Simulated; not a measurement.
# How the conductance of TiC/MgO/NbN changes with thickness, part 6 of 8

Aim: the conductance of TiC/MgO/NbN junctions as the barrier thickens. The lower electrode is TiC rock salt(111), the upper one NbN rock salt(111); the barrier is MgO rock salt(111) (O and Mg faces). In the first transport cell, after relaxation, the nearest pair of electrode and barrier is C–O at 1.33 Å, along the normal, at the lower face and Nb–Mg at 3.12 Å, at a slant, at the upper one. All share a net of side 3.033 Å, which strains the lower electrode by -0.9 %, the upper one by -3.0 % and the barrier by +0.9 %, against typed lattice constants near PBE's. The first steps treat the bulk electrodes alone.

PBE DFT, plane waves, PAW files (the session's first sound run).

So far, transmission at the Fermi level (a spin, zone mean): step 5 (the open system: T(E)) 4.7e-5; step 6 (conductance on a fine mesh, atomic planes in the barrier 4, gap between the …) 6.3e-4; step 7 (conductance on a fine mesh, 36 atoms) 7.2e-5; step 10 (conductance, atomic planes in the barrier 14, gap between the electrodes 19.77 Å) 5.9e-8.

## 12. Conductance on a fine mesh, atomic planes in the barrier 18, gap between the electrodes 24.67 Å

Level of this step: PBE DFT, plane waves, PAW files; ballistic transmission by layer matching between semi-infinite leads.

System of this step: TiC/MgO/NbN. The cell holds 48 atoms: 8 C, 7 Ti, 9 O, 9 Mg, 8 Nb and 7 N. Cell: a = 3.033 Å, b = 3.033 Å, c = 75.048 Å, α = 90.0°, β = 90.0°, γ = 120.0°. Regions: left electrode, 15 atoms (8 C and 7 Ti); barrier, 18 atoms (9 O and 9 Mg); right electrode, 15 atoms (8 Nb and 7 N). Vacuum lies along c.

Barrier layers are added or taken out in the middle, and the relaxed faces stay.

Input file input.yaml:

```yaml
crystal:
  lattice:
    - [3.033, 0.0, 0.0]
    - [-1.5165, 2.6266550497, 0.0]
    - [0.0, 0.0, 75.0476937554]
  atoms:
    - { symbol: C, position: [0.66666667, 0.33333333, 0.0932740188] }
    - { symbol: Ti, position: [0.0, 0.0, 0.1100391672] }
    - { symbol: C, position: [0.33333333, 0.66666667, 0.1268043156] }
    - { symbol: Ti, position: [0.66666667, 0.33333333, 0.1435694639] }
    - { symbol: C, position: [0.0, 0.0, 0.1603346123] }
    - { symbol: Ti, position: [0.33333333, 0.66666667, 0.1770997606] }
    - { symbol: C, position: [0.66666667, 0.33333333, 0.193864909] }
    - { symbol: Ti, position: [0.0, 0.0, 0.2106300574] }
    - { symbol: C, position: [0.33333333, 0.66666667, 0.2273952057] }
    - { symbol: Ti, position: [0.66666667, 0.33333333, 0.2441603541] }
    - { symbol: C, position: [0.0, 0.0, 0.2609255025] }
    - { symbol: Ti, position: [0.33333333, 0.66666667, 0.2776906508] }
    - { symbol: C, position: [0.66666667, 0.33333333, 0.2944557992] }
    - { symbol: Ti, position: [0.0, 0.0, 0.3112209476] }
    - { symbol: C, position: [0.33333333, 0.66666667, 0.3310779425] }
    - { symbol: O, position: [0.33333333, 0.66666667, 0.3488108862] }
    - { symbol: Mg, position: [0.66666667, 0.33333333, 0.3637059608] }
    - { symbol: O, position: [0.0, 0.0, 0.3797190106] }
    - { symbol: Mg, position: [0.33333333, 0.66666667, 0.3965125593] }
    - { symbol: O, position: [0.66666667, 0.33333333, 0.4123490825] }
    - { symbol: Mg, position: [0.0, 0.0, 0.4291426312] }
    - { symbol: O, position: [0.33333333, 0.66666667, 0.4449791544] }
    - { symbol: Mg, position: [0.66666667, 0.33333333, 0.4617727031] }
    - { symbol: O, position: [0.0, 0.0, 0.4776092263] }
    - { symbol: Mg, position: [0.33333333, 0.66666667, 0.4944027751] }
    - { symbol: O, position: [0.66666667, 0.33333333, 0.5102392982] }
    - { symbol: Mg, position: [0.0, 0.0, 0.527032847] }
    - { symbol: O, position: [0.33333333, 0.66666667, 0.5428693702] }
    - { symbol: Mg, position: [0.66666667, 0.33333333, 0.5596629189] }
    - { symbol: O, position: [0.0, 0.0, 0.5754994421] }
    - { symbol: Mg, position: [0.33333333, 0.66666667, 0.5922929908] }
    - { symbol: O, position: [0.66666667, 0.33333333, 0.608129514] }
    - { symbol: Mg, position: [0.0, 0.0, 0.625375384] }
    - { symbol: Nb, position: [0.33333333, 0.66666667, 0.6597648271] }
    - { symbol: "N", position: [0.66666667, 0.33333333, 0.6768449904] }
    - { symbol: Nb, position: [0.0, 0.0, 0.6945281435] }
    - { symbol: "N", position: [0.33333333, 0.66666667, 0.7122112967] }
    - { symbol: Nb, position: [0.66666667, 0.33333333, 0.7298944498] }
    - { symbol: "N", position: [0.0, 0.0, 0.7475776029] }
    - { symbol: Nb, position: [0.33333333, 0.66666667, 0.7652607561] }
    - { symbol: "N", position: [0.66666667, 0.33333333, 0.7829439092] }
    - { symbol: Nb, position: [0.0, 0.0, 0.8006270623] }
    - { symbol: "N", position: [0.33333333, 0.66666667, 0.8183102155] }
    - { symbol: Nb, position: [0.66666667, 0.33333333, 0.8359933686] }
    - { symbol: "N", position: [0.0, 0.0, 0.8536765218] }
    - { symbol: Nb, position: [0.33333333, 0.66666667, 0.8713596749] }
    - { symbol: "N", position: [0.66666667, 0.33333333, 0.889042828] }
    - { symbol: Nb, position: [0.0, 0.0, 0.9067259812] }
kpoints:
  mp_grid: { grid: [12, 12, 1] }
scf:
  occupations: { method: fermi_dirac, width: 0.1 }
  max_iter: 150
hamiltonian:
  xc: pbe
output:
  transmission:
    kmesh: [30, 30]
    e_range: [-0.26, 0.27]
    de: 0.0375
    leads: [[6, 8], [40, 42]]
```

Launch:

```
dft run input.yaml --threads 4 --pin off --max-ram 12288MiB --backend cpu --events-out ev --progress --plain --runs-dir out
```

Numbers of over 12 decimals in the logs are rounded to 6 here.

The program printed:

```text
[...]
Crystal: 48 atoms, lattice volume = 597.878 Å³
Basis set: ecut = 420 eV, 11567 PW (Γ)
Bands: 248, of which v1, the nominal top of the filled ones, is band 200 counted from 1 (199 counted from 0)
Symmetry: 6 space group operations
[...]
k-points: 19 of 144 (time reversal used)
[...]
channels       : 3.100000e-1 a spin
[...]
slowest decay  : 0.0219 /Å at (0.3000, 0.0667)
[...]
filled         : 13.4 meV under the level at which it is neutral
    channels       : 1.606667e0 a spin
[...]
slowest decay  : 0.0122 /Å at (0.2333, 0.2333)
  junction   : crystal 0 to crystal 1, 15.71 to 57.28 Å
    transmission   : 3.721553e-9 a spin
[...]
resistance     : 2.6268e5 Ω µm² beyond half of each lead's own
[key lines of the parts left out:]
SCF converged after 13 iterations
Free energy (F): -81074.221188 eV
Fermi energy:    11.521446 eV
```

Run time: 5.8 min. Hardware: 4 threads of Arm Neoverse V1, shared host; peak memory 4.2 GiB.

One spin. Table of transmission, zone mean by energy, zero at the Fermi level:

| energy (eV) | transmission, zone mean |
| --- | --- |
| -0.260 | 1.1e-9 |
| -0.223 | 1.2e-9 |
| -0.185 | 1.4e-9 |
| -0.147 | 1.7e-9 |
| -0.110 | 2.0e-9 |
| -0.072 | 2.4e-9 |
| -0.035 | 3.0e-9 |
| 0.003 | 3.7e-9 |
| 0.040 | 4.8e-9 |
| 0.077 | 6.3e-9 |
| 0.115 | 8.9e-9 |
| 0.152 | 1.1e-8 |
| 0.190 | 1.3e-8 |
| 0.228 | 1.4e-8 |
| 0.265 | 1.7e-8 |

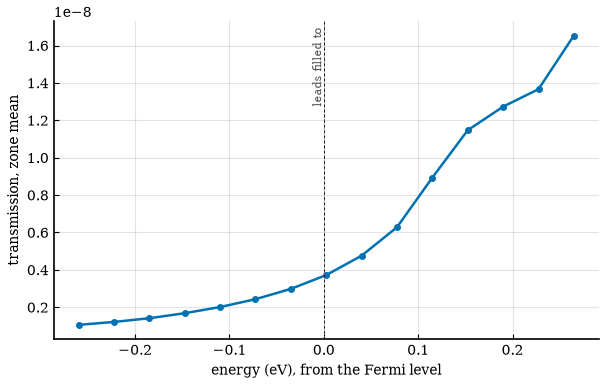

Transmission, zone mean, plotted against energy.

G = 3.8e6 S/m² (1/G = 2.6e5 Ω µm²), 0.26 times the step before of this kind. The largest error estimate is 41 %, from the mesh across the current. In the worse lead the potential repeats within 33 meV, which the program flags as too much for a lead, so G carries that doubt.

## 13. Side by side

Times are for 4 threads of Arm Neoverse V1, shared host. Results by setting:

| no. | gap between the electrodes (Å) | junction conductance (S/m²) | resistance-area product beyond the leads (Ω um²) | time | memory (GiB) |
| --- | --- | --- | --- | --- | --- |
| 1 | 7.53 | 6.70e11 | 1.492 | 3.2 min | 2.6 |
| 2 | 9.97 | 7.32e10 | 13.65 | 3.7 min | 2.8 |
| 3 | 12.42 | 7.11e9 | 140.6 | 3.6 min | 3.0 |
| 4 | 17.32 | 2.49e8 | 4020 | 4.2 min | 3.5 |
| 5 | 19.77 | 59450000 | 16821 | 4.6 min | 3.7 |
| 6 | 22.22 | 14854000 | 67323 | 5.4 min | 4.0 |
| 7 | 24.67 | 3806900 | 262680 | 5.8 min | 4.2 |

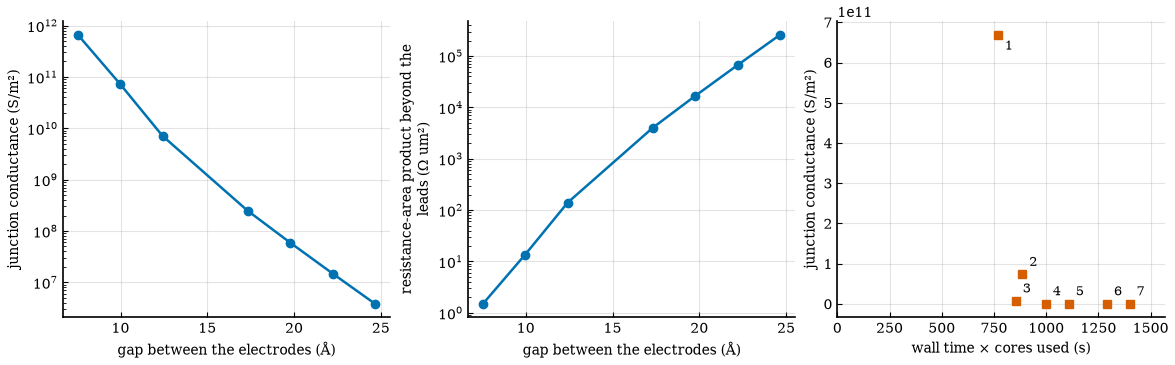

The series as plots; the last panel sets the first result against cost, with the runs numbered as in the table.

The runs together. Table of transmission, zone mean by energy, zero at the Fermi level:

| energy (eV) | 7.53 | 9.97 | 12.42 | 19.77 | 22.22 | 24.67 |
| --- | --- | --- | --- | --- | --- | --- |
| -0.260 | 3.7e-4 | 2.2e-5 | 3.4e-6 | 2.2e-8 | 4.8e-9 | 1.1e-9 |
| -0.223 | 3.3e-4 | 2.1e-5 | 3.3e-6 | 2.4e-8 | 5.3e-9 | 1.2e-9 |
| -0.185 | 6.9e-4 | 2.4e-5 | 4.5e-6 | 2.7e-8 | 6.1e-9 | 1.4e-9 |
| -0.147 | 0.00106 | 3.6e-5 | 5.3e-6 | 3.1e-8 | 7.1e-9 | 1.7e-9 |
| -0.110 | 7.5e-4 | 3.1e-5 | 5.4e-6 | 3.6e-8 | 8.4e-9 | 2.0e-9 |
| -0.072 | 6.7e-4 | 3.4e-5 | 5.8e-6 | 4.2e-8 | 9.9e-9 | 2.4e-9 |
| -0.035 | 6.9e-4 | 4.7e-5 | 6.5e-6 | 4.9e-8 | 1.2e-8 | 3.0e-9 |
| 0.003 | 6.3e-4 | 7.2e-5 | 6.9e-6 | 5.9e-8 | 1.5e-8 | 3.7e-9 |
| 0.040 | 6.4e-4 | 1.1e-4 | 8.6e-6 | 7.2e-8 | 1.8e-8 | 4.8e-9 |
| 0.077 | 7.5e-4 | 7.8e-5 | 8.8e-6 | 9.1e-8 | 2.4e-8 | 6.3e-9 |
| 0.115 | 7.7e-4 | 6.7e-5 | 9.8e-6 | 1.2e-7 | 3.3e-8 | 8.9e-9 |
| 0.152 | 7.3e-4 | 6.2e-5 | 1.0e-5 | 1.5e-7 | 4.1e-8 | 1.1e-8 |
| 0.190 | 8.1e-4 | 6.2e-5 | 1.0e-5 | 1.6e-7 | 4.5e-8 | 1.3e-8 |
| 0.228 | 7.4e-4 | 5.7e-5 | 9.7e-6 | 1.6e-7 | 4.7e-8 | 1.4e-8 |
| 0.265 | 7.0e-4 | 5.6e-5 | 1.0e-5 | 1.9e-7 | 5.5e-8 | 1.7e-8 |

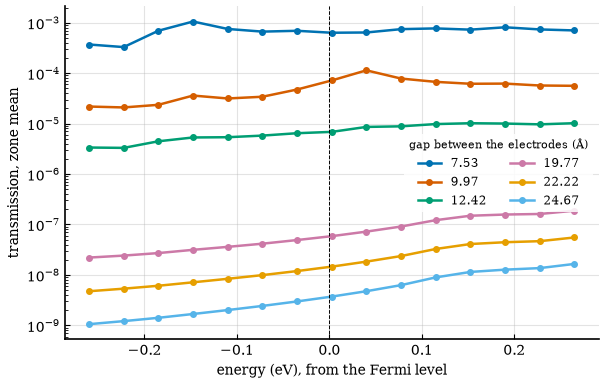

Transmission, zone mean, plotted against energy.

## 14. Decay with thickness

This step: Fit of the logarithm of the conductance against the barrier's thickness, from PBE DFT, plane waves, PAW files.

No new run: the logarithm is fitted against the thickness.

This step gave:

| Quantity | Value |
| --- | --- |
| decay constant of the conductance | 0.7 Å⁻¹ |
| r.m.s. misfit of ln G | 0.4 |

From the end points alone, β = ln(6.7e+11 / 3.81e+06) / 17.14 Å = 12.08 / 17.14 Å = 0.70 Å⁻¹. One end point carries an error estimate of 48 %; a factor of 1.5 on it would move β by 0.02 Å⁻¹.

(Part 6 of 8 ends here.)

[Logs are printed without paths, hosts, clocks, repeated set-up lines and the standing remarks that a program may print on its own settings, such as how far it seeks lower states.]

[Hosts, paths, dates, database ids (printed as entryN), source tags and the programs' standing remarks are cut or masked in the printed files.]
